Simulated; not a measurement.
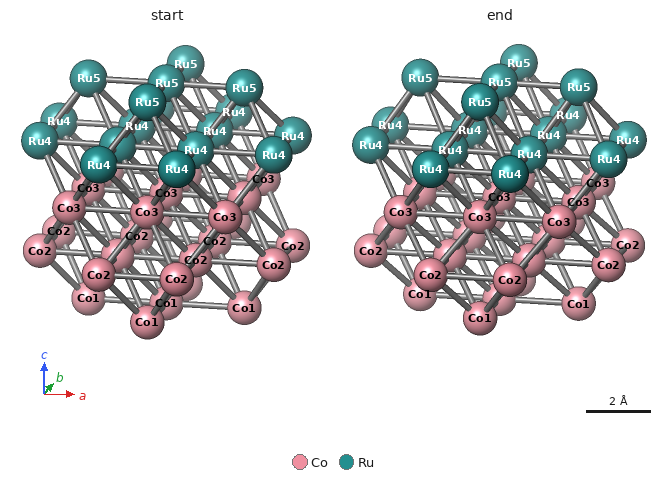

The structure of crystalline Co₃Ru₂ (a generated structure, set up in I4/mmm) (coarse preliminary run) before (left) and after (right) a relaxation, at one scale.

The picture is a ball-and-stick view of the atoms within 5.0 Å of the atom that moves most (axes of the conventional cell (2 times the calculation's cell)), seen slightly off an axis. Lengths and directions refer to the drawn axes.

The calculation used DFT PBE, scalar-relativistic, plane waves, PAW. Settings: plane-wave cutoff 420 eV; k-point mesh 10 × 10 × 10; occupations gaussian; smearing width 0.1 eV; collinear spin; cell and atoms relaxed; force threshold 0.04 eV/Å; at most 70 steps.

Question: Describe what moved and what it gained.

Answer: The energy falls by 71.1 meV per atom in 3 accepted moves (4 points after the start). Largest force component: 1.9 eV/Å at the start, 0.034 eV/Å at the end. The pressure goes from 11.56 to 0.18 GPa. At 1 point the geometry stayed and the basis and grid were re-selected for the new cell (energy shift of 0.2 meV per atom at most each time). The largest moves relative to the cell, 0.12 Å, are those of Co1 and Co3. Co3 goes along −c. Largest moves by element: Co 0.12 Å, Ru 0.09 Å. The volume changes by +1.9 %, with a = b 2.543 → 2.583 Å (+1.6 %), c 17.980 → 17.752 Å (−1.3 %). Some distances before and after: Ru4–Ru5 2.543 → 2.680 Å, Co1–Co2 2.543 → 2.467 Å, Co1–Co1 2.543 → 2.583 Å, Ru4–Ru4 2.543 → 2.583 Å. The space group stays I4/mmm (No. 139). The program noted that the starting moments weren't kept. The run may lie on a higher electronic state than the lowest, so the end point isn't shown to be the ground-state structure. The run took 120 s on 4 threads of Intel(R) Xeon(R) Platinum 8259CL CPU @ 2.50GHz (Skylake/Cascade Lake), with other jobs on the host, peak memory 0.84 GiB.
